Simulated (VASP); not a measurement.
# The low-index faces of Os, part 5 of 5

Which face of Os is cheapest, and which holds its electrons hardest?

VASP 6.6.1; PBEsol; plane waves and PAW (Os).

So far. Step 5 (Vacuum level and density of states, 8 atoms, face …): The vacuum level lies 5.42 eV above the Fermi level at the upper face; both faces agree, as the slab has next to no dipole. Step 6 (Relaxing the slab, 12 atoms, face Os(10-10)): The run ended after 11 ionic steps, 0.215 eV below its first step, once the forces on the free atoms met EDIFFG = -0.03.

## 7. Potential and states of the slab, 12 atoms, face Os(10-10)

INCAR reads:

```
SYSTEM = Os
PREC = Normal
ENCUT = 320
EDIFF = 1E-06
NELM = 120
ISMEAR = 1
SIGMA = 0.15
LREAL = .FALSE.
ALGO = Fast
GGA = PS
NBANDS = 60
LASPH = .TRUE.
LORBIT = 11
LWAVE = .FALSE.
LCHARG = .TRUE.
KPAR = 4
IDIPOL = 3
LDIPOL = .TRUE.
DIPOL = 0.5 0.5 0.5
LVHAR = .TRUE.
LVACPOTAV = .TRUE.
NEDOS = 1500
```

POSCAR reads:

```
Os
1.0
    2.7290302526      0.0000000000      0.0000000000
    0.0000000000      4.3111701926      0.0000000000
    0.0000000000      0.0000000000     27.6048508077
Os
12
Direct
    0.0000000000      0.0000000000      0.2760771123
    0.5000000000      0.0000000000      0.3569551777
    0.5000000000      0.5000000000      0.2998445347
    0.0000000000      0.0000000000      0.4432040641
    0.0000000000      0.5000000000      0.3854280561
    0.5000000000      0.0000000000      0.5282855215
    0.5000000000      0.5000000000      0.4717144785
    0.0000000000      0.0000000000      0.6145719439
    0.0000000000      0.5000000000      0.5567959359
    0.5000000000      0.0000000000      0.7001554653
    0.5000000000      0.5000000000      0.6430448223
    0.0000000000      0.5000000000      0.7239228877
```

KPOINTS reads:

```
Automatic mesh
0
Gamma
11 7 1
0 0 0
```

The projector-augmented-wave data sets are Os (PBE family, release 64).

The run is started by

```
> mpirun -np 4 vasp_std
```

The program printed:

```text
[... set-up lines as in an earlier step ...]
 entering main loop
       N       E                     dE             d eps       ncg     rms          rms(c)
DAV:   1     0.519424677335E+03    0.51942E+03   -0.32889E+04  2888   0.965E+02
DAV:   2    -0.884314212965E+02   -0.60786E+03   -0.56331E+03  3368   0.378E+02
DAV:   3    -0.146523876332E+03   -0.58092E+02   -0.55052E+02  3760   0.945E+01
DAV:   4    -0.150254075919E+03   -0.37302E+01   -0.36087E+01  4184   0.219E+01
DAV:   5    -0.150409779411E+03   -0.15570E+00   -0.15335E+00  4324   0.378E+00    0.605E+01
RMM:   6    -0.144412770969E+03    0.59970E+01   -0.97591E+00  3085   0.127E+01    0.248E+01
RMM:   7    -0.218465118178E+03   -0.74052E+02   -0.15162E+02  5114   0.297E+01    0.533E+01
RMM:   8    -0.142839655189E+03    0.75625E+02   -0.40506E+01  4306   0.188E+01    0.922E+00
RMM:   9    -0.141314802914E+03    0.15249E+01   -0.11442E+01  4072   0.771E+00    0.371E+00
RMM:  10    -0.141173015229E+03    0.14179E+00   -0.15228E+00  3620   0.398E+00    0.231E+00
RMM:  11    -0.141219766685E+03   -0.46751E-01   -0.52997E-01  4428   0.187E+00    0.185E+00
RMM:  12    -0.141225965918E+03   -0.61992E-02   -0.60242E-02  3944   0.703E-01    0.169E+00
RMM:  13    -0.141223265530E+03    0.27004E-02   -0.32374E-02  3593   0.619E-01    0.129E+00
RMM:  14    -0.141209227754E+03    0.14038E-01   -0.27428E-02  3657   0.533E-01    0.681E-01
RMM:  15    -0.141204165857E+03    0.50619E-02   -0.84279E-03  4059   0.280E-01    0.511E-01
RMM:  16    -0.141201766569E+03    0.23993E-02   -0.37926E-03  4134   0.148E-01    0.398E-01
RMM:  17    -0.141199021227E+03    0.27453E-02   -0.36158E-03  4008   0.156E-01    0.205E-01
RMM:  18    -0.141198732827E+03    0.28840E-03   -0.10883E-03  4197   0.872E-02    0.155E-01
RMM:  19    -0.141198285693E+03    0.44713E-03   -0.13905E-03  4230   0.815E-02    0.475E-02
RMM:  20    -0.141198319150E+03   -0.33457E-04   -0.38269E-04  4281   0.460E-02    0.256E-02
RMM:  21    -0.141198340023E+03   -0.20873E-04   -0.78842E-05  4270   0.218E-02    0.314E-02
RMM:  22    -0.141198341114E+03   -0.10904E-05   -0.12682E-05  3358   0.107E-02    0.237E-02
RMM:  23    -0.141198341520E+03   -0.40601E-06   -0.11246E-05  3261   0.945E-03    0.103E-02
RMM:  24    -0.141198353870E+03   -0.12350E-04   -0.12151E-05  3264   0.751E-03    0.521E-03
RMM:  25    -0.141198367882E+03   -0.14012E-04   -0.52006E-06  2566   0.544E-03    0.805E-03
RMM:  26    -0.141198375759E+03   -0.78773E-05   -0.13698E-06  2014   0.394E-03    0.598E-03
RMM:  27    -0.141198382317E+03   -0.65582E-05   -0.77067E-07  1948   0.276E-03    0.311E-03
RMM:  28    -0.141198391698E+03   -0.93810E-05   -0.11800E-06  1997   0.293E-03    0.315E-03
RMM:  29    -0.141198394954E+03   -0.32554E-05   -0.25536E-07  1780   0.251E-03    0.197E-03
RMM:  30    -0.141198397259E+03   -0.23051E-05   -0.91511E-08  1138   0.117E-03    0.162E-03
RMM:  31    -0.141198400121E+03   -0.28621E-05   -0.18475E-07  1683   0.181E-03    0.937E-04
RMM:  32    -0.141198400941E+03   -0.82066E-06   -0.58046E-08  1026   0.106E-03
 [... a notice as in an earlier step ...]

   1 F= -.14119840E+03 E0= -.14119384E+03  d E =-.136849E-01
```

It took 55 s on 4 MPI ranks of Intel Xeon 6975P-C (Granite Rapids), shared host; peak memory 1.1 GiB.

OUTCAR, selected parts (step 7):

```text
   NELECT =      96.0000    total number of electrons

 dipolmoment           0.000000      0.000000     -0.000000 electrons x Angstroem

 E-fermi :   2.3418

 k-point     1 :       0.0000    0.0000    0.0000
  band No.  band energies     occupation
    ...
     48       1.3035      2.00000
     49       1.3177      2.00000
     50       1.5037      2.00000
     51       1.5124      2.00000
     52       2.3366      1.05877
     53       2.3963      0.42791
     54       2.4246      0.20580
     55       2.7946     -0.00017
     56       3.3717     -0.00000
     57       3.5687     -0.00000
    ...

  Total       -8.5684272     -5.7443800     -1.1745721      0.0000000      0.0000000      0.0000000
  in kB      -42.2690779    -28.3377147     -5.7943047      0.0000000      0.0000000      0.0000000
  external PRESSURE =     -25.4670324 kB  Pullay stress =       0.0000000 kB

 POSITION                                       TOTAL-FORCE (eV/Angst)
 -----------------------------------------------------------------------------------
      0.00000      0.00000      7.62107         0.000000      0.000000     -0.000895
      1.36452      0.00000      9.85369         0.000000      0.000000     -0.006556
      1.36452      2.15559      8.27716         0.000000      0.000000      0.005683
      0.00000      0.00000     12.23458         0.000000      0.000000     -0.001879
      0.00000      2.15559     10.63968         0.000000      0.000000      0.003807
      1.36452      0.00000     14.58324         0.000000      0.000000      0.000840
      1.36452      2.15559     13.02161         0.000000      0.000000     -0.000840
      0.00000      0.00000     16.96517         0.000000      0.000000     -0.003807
      0.00000      2.15559     15.37027         0.000000      0.000000      0.001879
      1.36452      0.00000     19.32769         0.000000      0.000000     -0.005683
      1.36452      2.15559     17.75116         0.000000      0.000000      0.006556
      0.00000      2.15559     19.98378         0.000000      0.000000      0.000895
 -----------------------------------------------------------------------------------
    total drift:                                0.000000     -0.000000     -0.000000

  FREE ENERGIE OF THE ION-ELECTRON SYSTEM (eV)
  ---------------------------------------------------
  free  energy   TOTEN  =      -141.1984009415 eV

  energy  without entropy=     -141.1847160674  energy(sigma->0) =     -141.19383932

 vacuum level on the upper side and lower side of the slab         7.574         7.574

[... 8 parts as in an earlier step ...]

[... 9 further parts left out ...]
```

This step gave:

- electronic cycles: 32
- vacuum levels: 7.574, 7.574 eV
- work functions of the upper and lower face: 5.232, 5.232 eV

The planar average of the electrostatic potential oscillates, so the rows of the table below give means over windows of 2.36 Å about each position, cut where the curve ends. Its maxima inside the range that stand out by 2 % of the span (Å: eV): 9.1: -5.77, 11.4: -5.37, 13.8: -5.71, 16.2: -5.37, 18.5: -5.77. Its minima: 8.0: -14.2, 10.3: -13.6, 12.6: -13.5, 15.0: -13.5, 17.3: -13.6, 19.6: -14.2.

Zero at the Fermi level. The planar average of the electrostatic potential by height; means over each step:

| height (Å) | planar average of the electrostatic potential (eV) |
| --- | --- |
| 1.18 | 5.23 |
| 3.54 | 5.23 |
| 5.90 | 3.39 |
| 8.26 | -9.53 |
| 10.62 | -9.45 |
| 12.98 | -9.51 |
| 15.34 | -9.41 |
| 17.70 | -9.59 |
| 20.06 | -7.55 |
| 22.42 | 4.93 |
| 24.78 | 5.23 |
| 27.14 | 5.23 |

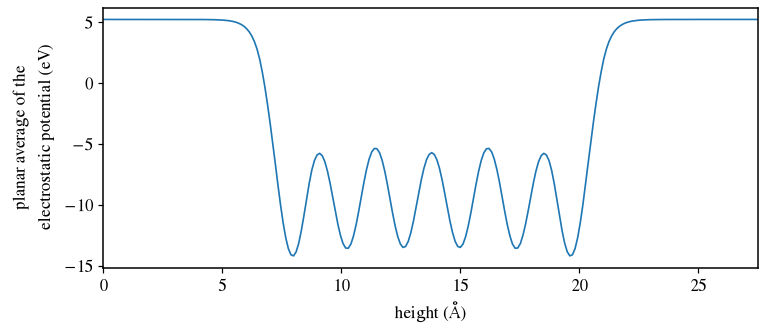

Planar average of the electrostatic potential against height.

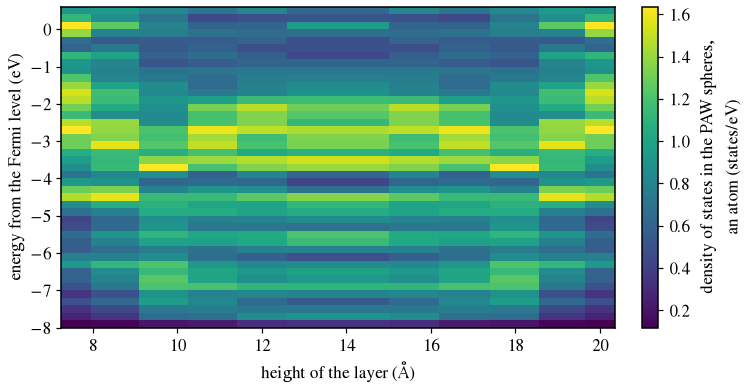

Density of states in the PAW spheres, an atom over height of the layer and energy from the Fermi level.

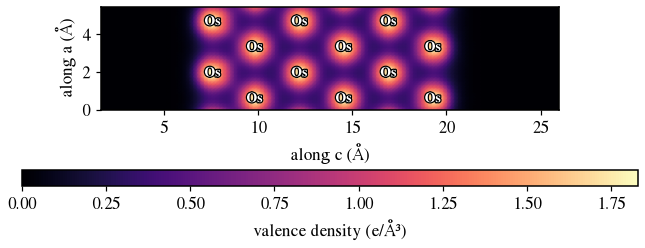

Valence density in the ca plane at fractional y = 0.000, with atoms of Os within 0.2 Å of it. It is the smooth field of the valence electrons, not physical close to the nuclei. The map starts off the cell's origin, so that atoms lie inside it. The far vacuum is left out of the map.

The map of layer states is cut here 0.5 eV above the Fermi level, so it leaves out the states above that.

The vacuum level lies 5.23 eV above the Fermi level at the upper face; both faces agree, as the slab has next to no dipole.

The program found no field-free point at its default tolerance, but its printed level agrees with the flat part of the planar average.

On this mesh the fine structure of the density of states is sampling noise, and high empty states may be cut by the number of bands.

## 8. The faces side by side

This step: surfaces of a metal, PBEsol; plane waves and PAW (VASP 6.6.1).

This step runs nothing: it gathers the runs above.

Symmetric slabs, all atoms free. All faces:

| face | layers | area a surface atom (Å²) | work function (eV) | surface energy as cut (J/m²) | surface energy relaxed (J/m²) | change of the top spacing (%) |
| --- | --- | --- | --- | --- | --- | --- |
| Os(0001) | 8 | 6.45 | 5.417 | 3.503 | 3.386 | -3.81 |
| Os(10-10) | 12 | 11.77 | 5.232 | 4.03 | 3.884 | -16.72 |

Each surface energy is the slab's energy less its number of atoms times the bulk energy of -12.2415 eV, over twice the cell's area.

## 9. What came out

| Property | Result |
| --- | --- |
| Os(0001) | 3.39 J/m², 5.42 eV |
| Os(10-10) | 3.88 J/m², 5.23 eV |

What this shows: The cheapest face is Os(0001) at 3.39 J/m², against 3.88 for Os(10-10). The work functions are 5.42 eV for Os(0001) and 5.23 eV for Os(10-10). The densest face has the highest work function, as the smoothing of the electron density over an open face lowers the surface dipole. The densest face is also the cheapest, since it cuts the fewest bonds an area. The top spacing changes by -3.8 % on Os(0001) and -16.7 % on Os(10-10). Of the two ends of the prism face, the one with the short outer spacing was run. One thickness was run for each face, and bulk and slab meshes don't match, which leaves some hundredths of a J/m². The cells are 1 × 1 and can't reconstruct. Spin-orbit coupling is left out, which matters for a heavy metal.

[Lines on the potential files, build, host, timing and source positions are cut from VASP's logs without a mark.]

[Logs are printed without paths, hosts, clocks, repeated set-up lines and the standing remarks that a program may print on its own settings, such as how far it seeks lower states.]

[Hosts, paths, dates, database ids (printed as entryN), source tags and the programs' standing remarks are cut or masked in the printed files.]

[Runs that stopped without an error message from VASP are left out.]

[In band tables of VASP the shares of atoms and orbitals are scaled to a sum of 1 inside the atoms' spheres.]
